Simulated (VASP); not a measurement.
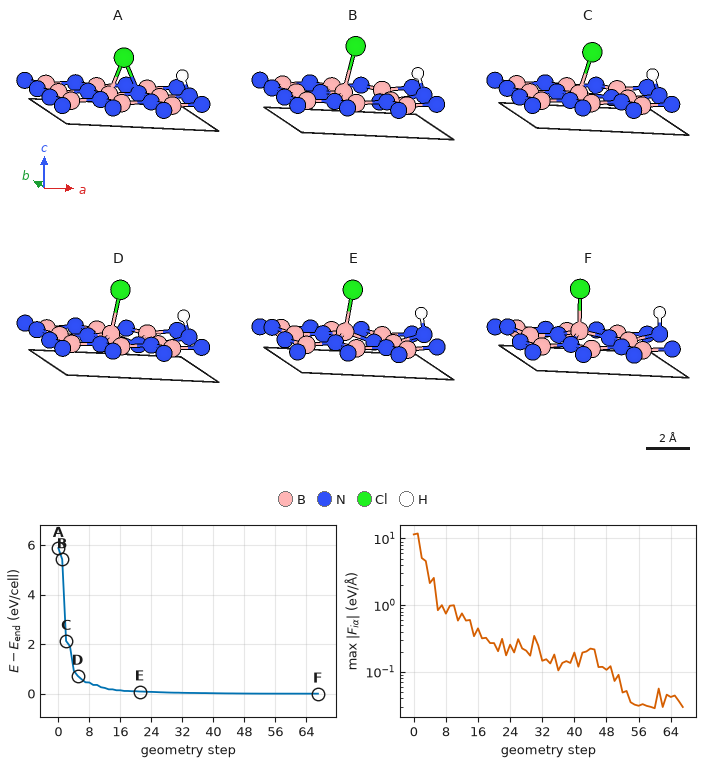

Frames of a relaxation of a slab of composition B9HN9Cl, marked on the history of the run. A ball-and-stick model of the cell of the calculation, outlined in the plane, without the vacuum (origin shifted), seen slightly off an axis.

The run lets the atoms move in a fixed cell.

The calculation used Kohn-Sham DFT of a periodic cell, PBE, VASP PAW PBE potentials, recommended (VASP).

The input:
```
SYSTEM = B9HN9Cl
PREC = Accurate
ENCUT = 520
EDIFF = 1E-6
ISMEAR = 0
SIGMA = 0.05
LREAL = Auto
LASPH = .TRUE.
NELM = 100
ALGO = Fast
ISIF = 2
LWAVE = .FALSE.
LCHARG = .FALSE.
GGA = PE
IBRION = 2
NSW = 80
EDIFFG = -0.03
```

Run as
```bash
cat potpaw_PBE.64/B/POTCAR potpaw_PBE.64/N/POTCAR potpaw_PBE.64/Cl/POTCAR potpaw_PBE.64/H/POTCAR > POTCAR
mpirun -np 1 vasp_std > vasp.out
```

Question: Describe the path.

Answer: The run was cut off at its time limit before the relaxation converged, so the last structure is only a point on the way. After 67 geometry steps the energy has fallen by 5.874 eV per cell of the calculation. Largest force component: 11 eV/Å at the start, 0.03 eV/Å at the end. The Cl atom moves most relative to the layer's centre: 0.90 Å at 49° to the normal (+c side). By element the largest moves are Cl 0.90 Å, H 0.57 Å, B 0.33 Å, N 0.23 Å. The cell doesn't change. Among the contacts that change: Cl–N 1.903 → 2.813 Å, B–Cl 2.602 → 3.509 Å, B–Cl 2.602 → 3.392 Å, B–H 1.575 → 2.009 Å. Bond angles that change, for instance: N–B–Cl 67.6° → 104.3°, B–N–H 76.6° → 100.5°, B–N–H 117.7° → 100.5°. It ran on 1 thread of Intel(R) Xeon(R) Platinum 8488C (Sapphire Rapids), with other jobs on the host. From step 0 to 1: the Cl atom moves most (0.58 Å), energy −0.456 eV per cell of the calculation. From step 1 to 2: the Cl atom moves most (0.30 Å), energy −3.292 eV per cell of the calculation. From step 2 to 5: the Cl atom moves most (0.28 Å), energy −1.407 eV per cell of the calculation. From step 5 to 21: the H atom moves most (0.33 Å), energy −0.632 eV per cell of the calculation. From step 21 to 67: the Cl atom moves most (0.39 Å), energy −87.1 meV per cell of the calculation.

```csv
step,"E − E(0), meV/atom","largest force component, eV/Å"
0,0.00,11.4984
1,-22.80,11.8734
2,-187.39,5.0879
3,-197.99,4.5838
4,-247.70,2.1417
5,-257.76,2.5630
6,-264.67,0.8396
7,-270.76,0.9993
8,-271.16,0.7457
9,-276.08,0.9792
10,-276.08,0.9953
13,-284.99,0.5870
16,-286.91,0.4486
19,-288.78,0.2701
22,-289.54,0.3123
25,-290.40,0.1952
28,-291.29,0.2078
31,-291.73,0.2489
34,-292.25,0.1334
37,-292.55,0.1359
40,-292.81,0.1946
43,-293.14,0.2020
46,-293.33,0.1179
49,-293.49,0.1214
52,-293.62,0.0489
55,-293.64,0.0322
58,-293.66,0.0309
61,-293.68,0.0561
64,-293.70,0.0419
67,-293.71,0.0297
```

Run time: the PBE relaxation behind this (20 atoms in its input) was stopped at its time limit after 87 min of wall time on one MPI rank of Intel Xeon Platinum 8488C (Sapphire Rapids). The machine was shared, so the time is rough.
